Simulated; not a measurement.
Run report: GeSi, single-point calculation (part 1 of 2)

The run: single-point calculation of GeSi (slab, 2 atoms in the cell). Method and program: DFT, HSE06, plane waves, PAW, no spin polarisation (unnamed code).

The geometry comes from this level: r2SCAN (a point of a series of strains). It belongs to a series of runs on one base structure; here: uniaxial_x strain +3.0%. Figures and captions count atoms from 1; the log counts them from 0 in places.

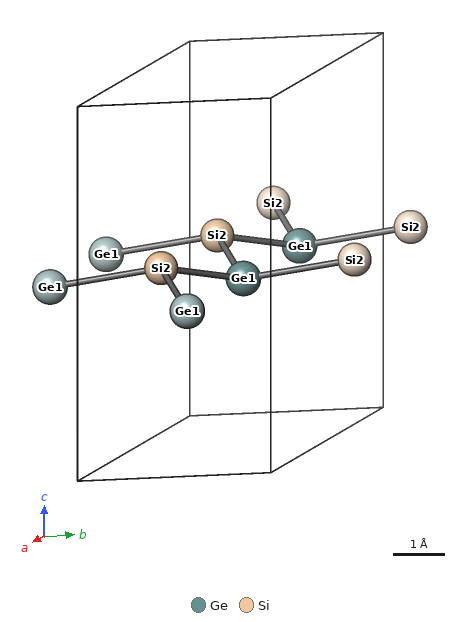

Fig. 1: The structure as given in the input (ball-and-stick view of the 2 × 1 repeat of the cell, with the vacuum cut short, seen slightly off an axis; neighbours outside the cell are drawn fainter; atoms are numbered from 1 in the order of the input). Near neighbours in the crystal (not all of them lie inside the picture): Ge has 3 Si at 2.33 to 2.35 Å; Si has 3 Ge at 2.33 to 2.35 Å.

The input
```yaml
crystal:
  lattice:
    - [4.0270042687, 0.0, 0.0]
    - [-2.0135021344, 3.3859106775, 0.0]
    - [0.0, 0.0, 24.6]
  atoms:
    - { symbol: Ge, position: [0.3319631916, 0.6639263831, 0.3235208011] }
    - { symbol: Si, position: [0.6680368084, 0.3360736169, 0.3431458656] }
  periodic: [true, true, false]
kpoints:
  mp_grid: { grid: [6, 6, 1] }
  band_path:
    path:
      - [0.0, 0.0, 0.0]
      - [0.5, 0.0, 0.0]
      - [0.3333333333, 0.3333333333, 0.0]
      - [0.326009, 0.336914, 0.0]
    npoints: 1
hamiltonian:
  xc: hse06
scf:
  occupations: { method: fermi_dirac, width: 0.02 }
  n_extra_bands: 4
output:
  forces: true
  stress: true
  eigenvalues: true
  write_density: true
  write_potential: true
  elf: true
  volumetric_format: npy
```

Machine: 4 threads of Intel Xeon @ 2.80GHz (Skylake/Cascade Lake), 24 GiB of memory available, shared host.

Launched with:
```bash
dft run input.yaml --threads 4 --pin off --max-ram 5529MiB --backend cpu --events-out ev --progress --plain --runs-dir out
```

Output
```
Warning: output.stress: scf.convergence.dr2_threshold = 1e-7 eV (the SCF's general default) is looser than the 2e-10 eV advised for a printed stress (1e-10 eV for each atom of the cell: 2). What an SCF threshold leaves in a stress goes as its square root, and in the free energy as the threshold itself, and one threshold admits the most on a small cell: of the crystals measured, under no hybrid functional and no lock of the moments, on runs that ended without the residual-converged pass, on stresses that held no estimate of that error, the worst erred by over 100 MPa in a component at 1e-7 eV an atom and by under 5 at 1e-10. Set scf.convergence.dr2_threshold to 2e-10 eV or tighter. The threshold is an SCF's pass mark: one that does not reach it within its budget of iterations ends unconverged, or closes short of it on a stop that the run arms, and scf.convergence.dr2_threshold's page says what that costs each kind of run
Warning: output.stress: scf.exx.energy_threshold = 1e-6 eV is looser than the 2e-8 eV advised for a stress under a hybrid functional (1e-8 eV for each atom of the cell: 2). Every SCF of the exchange loop can meet its threshold on dr2 while the loop round them stops early: no threshold on dr2 bounds what that leaves in the stress. Set scf.exx.energy_threshold to 2e-8 eV or tighter. The threshold is the loop's pass mark: a loop that does not reach it within its budget of cycles ends unconverged, and scf.exx.energy_threshold's page has the law
scf.n_extra_bands = 4 over 9 filled bands (N_el = 18.0): the run solves 13 bands
Engine: dft, x86_64-unknown-linux-gnu
Pseudopotentials: kind: paw
Pseudopotential: Ge, paw, valence charge 14, recommended cutoff 420 eV (normal), Ge.paw
Pseudopotential: Si, paw, valence charge 4, recommended cutoff 420 eV (normal), Si.paw
Functional definition: HSE06
  parameter a = 0.25
  parameter omega = 0.11/bohr
  exchange = pbe_x - a*pbe_x_sr(omega) + a*exact_x_sr(omega)
  correlation = pbe_c
Crystal: 2 atoms, lattice volume = 335.423 Å³
Basis set: ecut = 420 eV, 6627 PW (Γ), exchange–correlation on 54×54×360 points (8 copies of the dense FFT grid, shifted against one another)
Bands: 13, of which v1, the nominal top of the filled ones, is band 9 counted from 1 (8 counted from 0)
Symmetry: 2 space group operations
Space group: Cm (ITA 8), of the structure as read, at distance tolerance 6.9e-5 Å
k-points: 13 of 36 (time reversal used)
Non-local potential: Ge, projectors of the file, l = 0: 2, l = 1: 2, l = 2: 3, l = 3: 1
Non-local potential: Si, projectors of the file, l = 0: 2, l = 1: 2, l = 2: 2
PAW form: soft (Blöchl's): semilocal exchange-correlation on the pseudo side does not see the compensation charge
PAW frozen core: Ge, regenerated for the run's functional, and the local potential with it (the file was generated under x = pbe(κ = 0.804, μ = 0.2195149727645171), c = pbe(β = 0.06672455060314922))
PAW frozen core: Si, regenerated for the run's functional, and the local potential with it (the file was generated under x = pbe(κ = 0.804, μ = 0.2195149727645171), c = pbe(β = 0.06672455060314922))
PAW one-centre angular grid: Ge, 590 points (default); XC on 64 Gauss nodes
PAW one-centre angular grid: Si, 110 points (default); XC on 64 Gauss nodes
Initial density: superposition of atomic densities (neutral atoms: chi_scale 0, normalization atom), corrected by the library's trained network
Initial wavefunctions: pseudopotential atomic-orbital guess
Functional: x = pbe(κ = 0.804, μ = 0.2195149727645171), c = pbe(β = 0.06672455060314922), warm-up for x = pbe(κ = 0.804, μ = 0.2195149727645171) + 0.25 (exact − pbe) at short range (hse, ω = 0.20786987370883472 Å⁻¹), c = pbe(β = 0.06672455060314922); HSE06 as pw.x's `hse` composes it (authors' and Libxc's form: `xc: wpbeh`)
SCF iter   1: F=—  HF=-4929.565521 eV  |F-HF|=—  |Δ(HF+E_count)|=         —  Δρ=7.03e-4  dr2=3.15e-3  ethr=1.77e-3  ⟨swp⟩=13.7  Hψ=920  notcnv=0
preconditioner: auto → none  [insulator: Δε(μ)=0.084 eV  Ē_g=8.508 eV  σ=0.020 eV  W_gap=0.78  n_scr=12 (ndim 8)  ℏωp=5.7 eV  f_vac=0.797  D(μ)=1.07/eV (n_scr^D=4)]
SCF iter   2: F=—  HF=-4929.567873 eV  |F-HF|=—  |Δ(HF+E_count)|=   2.35e-3  Δρ=4.66e-4  dr2=2.56e-3  ethr=1.75e-5  ⟨swp⟩=5.8  Hψ=595  notcnv=0  defer=21
SCF iter   3: F=—  HF=-4929.568367 eV  |F-HF|=—  |Δ(HF+E_count)|=   4.95e-4  Δρ=5.31e-4  dr2=4.80e-3  ethr=1.42e-5  ⟨swp⟩=5.4  Hψ=499  notcnv=0  defer=15
iter 4 solved again at ethr=2.15e-7 eV; its pass at ethr=1.42e-5 eV (dr2=3.86e-5 eV) is discarded
SCF iter   4: F=—  HF=-4929.567789 eV  |F-HF|=—  |Δ(HF+E_count)|=   5.78e-4  Δρ=1.06e-4  dr2=3.98e-5  ethr=2.15e-7  ⟨swp⟩=3.6  Hψ=787  notcnv=0  defer=4
SCF iter   5: F=—  HF=-4929.567861 eV  |F-HF|=—  |Δ(HF+E_count)|=   7.20e-5  Δρ=3.43e-5  dr2=3.26e-6  ethr=2.15e-7  ⟨swp⟩=3.2  Hψ=351  notcnv=0  defer=1
SCF iter   6: F=—  HF=-4929.567871 eV  |F-HF|=—  |Δ(HF+E_count)|=   9.51e-6  Δρ=8.30e-6  dr2=2.22e-7  ethr=1.81e-8  ⟨swp⟩=3.4  Hψ=435  notcnv=0  defer=2
SCF iter   7: F=—  HF=-4929.567871 eV  |F-HF|=—  |Δ(HF+E_count)|=   1.44e-7  Δρ=3.18e-6  dr2=2.39e-8  ethr=1.23e-9  ⟨swp⟩=3.4  Hψ=398  notcnv=0  defer=1
SCF iter   8: F=—  HF=-4929.567871 eV  |F-HF|=—  |Δ(HF+E_count)|=   3.19e-8  Δρ=5.14e-7  dr2=9.14e-10  ethr=1.33e-10  ⟨swp⟩=3.1  Hψ=344  notcnv=0
SCF iter   9: F=-4929.567871 eV  HF=-4929.567871 eV  |F-HF|=7.23e-10  |Δ(HF+E_count)|=   5.22e-9  Δρ=1.17e-7  dr2=4.45e-11  ethr=5.08e-12  ⟨swp⟩=3.8  Hψ=422  notcnv=0
SCF 1 converged in 9 iterations: F = -4929.567871 eV  dr2 = 4.45e-11
  greatest PAW one-centre occupation: 0.998 electrons in one spin orbital (limit 2), on the Ge atom at site 0 (counted from 0), in its partial waves of l = 2
Initial density: handed on by an earlier stage of this run
Initial wavefunctions: those handed on with the density
Functional: x = pbe(κ = 0.804, μ = 0.2195149727645171) + 0.25 (exact − pbe) at short range (hse, ω = 0.20786987370883472 Å⁻¹), c = pbe(β = 0.06672455060314922); HSE06 as pw.x's `hse` composes it (authors' and Libxc's form: `xc: wpbeh`)
Exchange kernel: α = 0.2500, screened, ω = 0.2079 Å⁻¹, Wigner–Seitz truncation, v(0) = 1046.7233 eV·Å³, q-mesh 6×6×1, nearest image of the exchange supercell L = 23.64 Å, pair-density grid 20×20×108, without the augmentation charges, whose exchange is taken in its separable form by FFT convolution over the k-point mesh (sized by the pseudopotential files, 24×24×180 at the most)
Frozen-core exchange: fock
iter 1 solved again at ethr=5.14e-5 eV; its pass at ethr=1.00e-1 eV (dr2=9.25e-3 eV) is discarded
SCF iter   1: F=—  HF=-4930.754823 eV  |F-HF|=—  |Δ(HF+E_count)|=         —  Δρ=3.27e-3  dr2=1.65e-2  ethr=5.14e-5  ⟨swp⟩=8.5  Hψ=1056  notcnv=1
eigensolver tolerance schedule calibrated: the retry pair's looser diagonalisation under-reported the residual by θ = 0.38 (0.12/decade); ethr = c·dr2/N_el runs at the constant in force after the calibration composes with the one it found (an armed cap, an earlier calibration), c = 7.3e-2
preconditioner: auto → none  [insulator: Δε(μ)=0.143 eV  Ē_g=9.546 eV  σ=0.020 eV  W_gap=0.95  n_scr=12 (ndim 8)  ℏωp=5.7 eV  f_vac=0.790  D(μ)=0.29/eV (n_scr^D=2)]
SCF iter   2: F=—  HF=-4930.745072 eV  |F-HF|=—  |Δ(HF+E_count)|=   9.75e-3  Δρ=1.24e-3  dr2=1.13e-2  ethr=5.14e-5  ⟨swp⟩=4.8  Hψ=544  notcnv=0  defer=9
SCF iter   3: F=—  HF=-4930.744964 eV  |F-HF|=—  |Δ(HF+E_count)|=   1.08e-4  Δρ=9.14e-4  dr2=1.18e-2  ethr=3.99e-5  ⟨swp⟩=5.4  Hψ=479  notcnv=0  defer=15
SCF iter   4: F=—  HF=-4930.743310 eV  |F-HF|=—  |Δ(HF+E_count)|=   1.65e-3  Δρ=3.97e-4  dr2=7.49e-4  ethr=3.99e-5  ⟨swp⟩=4.4  Hψ=436  notcnv=0  defer=15
SCF iter   5: F=—  HF=-4930.748704 eV  |F-HF|=—  |Δ(HF+E_count)|=   5.39e-3  Δρ=4.02e-4  dr2=2.28e-4  ethr=1.01e-6  ⟨swp⟩=5.3  Hψ=641  notcnv=0  defer=10
SCF iter   6: F=—  HF=-4930.748613 eV  |F-HF|=—  |Δ(HF+E_count)|=   9.16e-5  Δρ=8.33e-5  dr2=2.75e-5  ethr=8.91e-7  ⟨swp⟩=3.2  Hψ=368  notcnv=0  defer=2
SCF iter   7: F=—  HF=-4930.748704 eV  |F-HF|=—  |Δ(HF+E_count)|=   9.16e-5  Δρ=5.54e-5  dr2=1.80e-5  ethr=4.90e-8  ⟨swp⟩=4.5  Hψ=419  notcnv=0  defer=1
SCF iter   8: F=-4930.748700 eV  HF=-4930.748701 eV  |F-HF|=6.38e-7  |Δ(HF+E_count)|=   3.72e-6  Δρ=6.31e-6  dr2=1.62e-6  ethr=4.90e-8  ⟨swp⟩=3.0  Hψ=323  notcnv=0
SCF 2 stopped early in 8 iterations: F = -4930.748700 eV  dr2 = 1.62e-6
  Residual-converged pass: ⟨swp⟩=5.5  Hψ=578  notcnv=0  max |occ|·‖R‖ = 6.4e-6 eV (tolerance 6.7e-6 eV)  dr2=1.60e-6  dr2_onsite=1.52e-8  max |Δocc| = 1.3e-10
hybrid outer 1: dexx = +6.297e-3 eV, tail = 2.53e-5 eV
Exchange kernel: α = 0.2500, screened, ω = 0.2079 Å⁻¹, Wigner–Seitz truncation, v(0) = 1046.7233 eV·Å³, q-mesh 6×6×1, nearest image of the exchange supercell L = 23.64 Å, pair-density grid 20×20×108, without the augmentation charges, whose exchange is taken in its separable form by FFT convolution over the k-point mesh (sized by the pseudopotential files, 24×24×180 at the most)
Frozen-core exchange: fock
SCF iter   1: F=—  HF=-4930.748876 eV  |F-HF|=—  |Δ(HF+E_count)|=         —  Δρ=2.15e-5  dr2=9.38e-7  ethr=7.03e-7  ⟨swp⟩=9.0  Hψ=495  notcnv=0
preconditioner: auto → none  [insulator: Δε(μ)=0.158 eV  Ē_g=9.566 eV  σ=0.020 eV  W_gap=0.96  n_scr=12 (ndim 8)  ℏωp=5.7 eV  f_vac=0.789  D(μ)=0.21/eV (n_scr^D=2)]
SCF iter   2: F=—  HF=-4930.748876 eV  |F-HF|=—  |Δ(HF+E_count)|=   2.34e-7  Δρ=3.77e-6  dr2=1.51e-7  ethr=4.45e-9  ⟨swp⟩=4.0  Hψ=475  notcnv=0
SCF iter   3: F=—  HF=-4930.748876 eV  |F-HF|=—  |Δ(HF+E_count)|=   3.36e-7  Δρ=3.39e-6  dr2=4.04e-8  ethr=1.70e-10  ⟨swp⟩=4.9  Hψ=619  notcnv=0  defer=5
SCF iter   4: F=—  HF=-4930.748876 eV  |F-HF|=—  |Δ(HF+E_count)|=   3.01e-8  Δρ=1.74e-6  dr2=2.43e-8  ethr=1.70e-10  ⟨swp⟩=3.5  Hψ=403  notcnv=0  defer=5
SCF iter   5: F=—  HF=-4930.748876 eV  |F-HF|=—  |Δ(HF+E_count)|=   2.28e-9  Δρ=1.02e-6  dr2=9.62e-9  ethr=1.21e-10  ⟨swp⟩=3.0  Hψ=322  notcnv=0  defer=5
SCF iter   6: F=—  HF=-4930.748876 eV  |F-HF|=—  |Δ(HF+E_count)|=   1.93e-9  Δρ=1.33e-7  dr2=1.24e-9  ethr=5.33e-11  ⟨swp⟩=3.4  Hψ=341  notcnv=0  defer=5
SCF iter   7: F=—  HF=-4930.748876 eV  |F-HF|=—  |Δ(HF+E_count)|=   2.14e-9  Δρ=1.54e-7  dr2=2.50e-10  ethr=1.00e-12  ⟨swp⟩=4.1  Hψ=445  notcnv=0
SCF iter   8: F=-4930.748876 eV  HF=-4930.748876 eV  |F-HF|=1.46e-11  |Δ(HF+E_count)|=  1.00e-11  Δρ=4.54e-8  dr2=1.30e-11  ethr=1.00e-12  ⟨swp⟩=3.0  Hψ=393  notcnv=0
SCF 3 converged in 8 iterations: F = -4930.748876 eV  dr2 = 1.30e-11
  Residual-converged pass: ⟨swp⟩=4.2  Hψ=390  notcnv=0  max |occ|·‖R‖ = 2.6e-7 eV (tolerance 2.7e-7 eV)  dr2=1.31e-11  dr2_onsite=4.01e-12  max |Δocc| = 8.7e-14
```

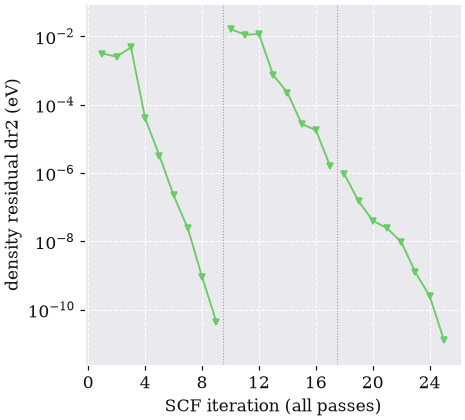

Fig. 2: Convergence of the self-consistent field: density residual dr2 against the SCF iteration. The run starts with a semilocal functional; after that each stretch between dotted lines is one SCF of the hybrid functional between two exact rebuilds of the exchange operator by the outer loop. Early passes are stopped at a loose threshold. The passes take 9, 8 and 8 iterations.

```
hybrid outer 2: dexx = +4.390e-7 eV, tail = 1.03e-8 eV, Δε = 2.24e-3 eV (about 7.71e-5 eV left of the loop's levels), ΔF = 3.61e-3 eV/Å (tail 5.89e-4)
NSCF: frozen V_eff on 4 k-points
hybrid SCF converged: 2 outer / 16 inner (+9 warm-up), last move |dexx| = 4.39e-7 eV, tail = 1.03e-8 eV
Stability not checked: this state was not tested for a lower state beside it, because the functional holds exact exchange (a hybrid, or Hartree-Fock), whose exchange loop this test does not read (fock_operator; see scf.lower_state_search)
Free energy (F): -4930.748876 eV
Frozen-core exchange: fock
Harris-Foulkes:  -4930.748876 eV  (|F-HF|=1.46e-11)
Internal energy: -4930.748461 eV  (E = F + TS)
E sigma→0 (E₀):  -4930.748669 eV
Entropy (-TS):   -0.000415 eV (-0.208 meV/atom)
Fermi energy:    -4.615179 eV
--- Per-component energies (eV) ---
  E_band       = -409.199075
  E_kinetic    = 147.641924
  E_local      = -14471.876806  (includes V_loc(G=0)·N_el)
  E_nonlocal   = 444.316742
  E_hartree    = 6968.904000
  E_xc         = -104.174120
  E_vxc        = -87.822241  (∫ρ·V_xc dr)
  E_exx        = -59.488353  (= α·E_x^exact, valence–valence)
  E_paw        = -2498.335978  (= ΣΔE_a)
  E_vpaw       = -260.290526  (= ΣTr[D̂ρ^β])
  E_aug_tail   = 0.000324  (compensation charges beyond the density's cutoff)
  E_ewald      = 4642.688297
  E_core_change = -0.424490  (= ΣΔE_core)
  E_smearing   = -0.000415  (= −TS)
  E_closure    = 0.000000  (closes the sum)
  Σ components = -4930.748876   (vs F -4930.748876, Δ=-9.09e-13)
--- Forces (eV/Å), atoms counted from 1 ---
  atom   1  Ge    -0.00000000     0.19921725    -0.04244980
  atom   2  Si     0.00000000    -0.19922909     0.04242091
  max |Σ_I F_I| component: 2.89e-5 eV/Å
--- 2D stress c σ (N/m, compression-positive) ---
       -1.505796      -0.000000       0.000000
       -0.000000      -0.881949       0.000000
        0.000000       0.000000       0.000000
  P = ½ c Tr σ = -1.1939 N/m
--- Band table (eV; the first three rows and the last of 13) ---
```

Cost: the HSE06 single point behind this (2 atoms in its input) took 1.9 min of wall time on 4 threads of Intel Xeon at 2.8 GHz (Skylake/Cascade Lake). The machine was shared with other jobs. The unnamed code was a development build.
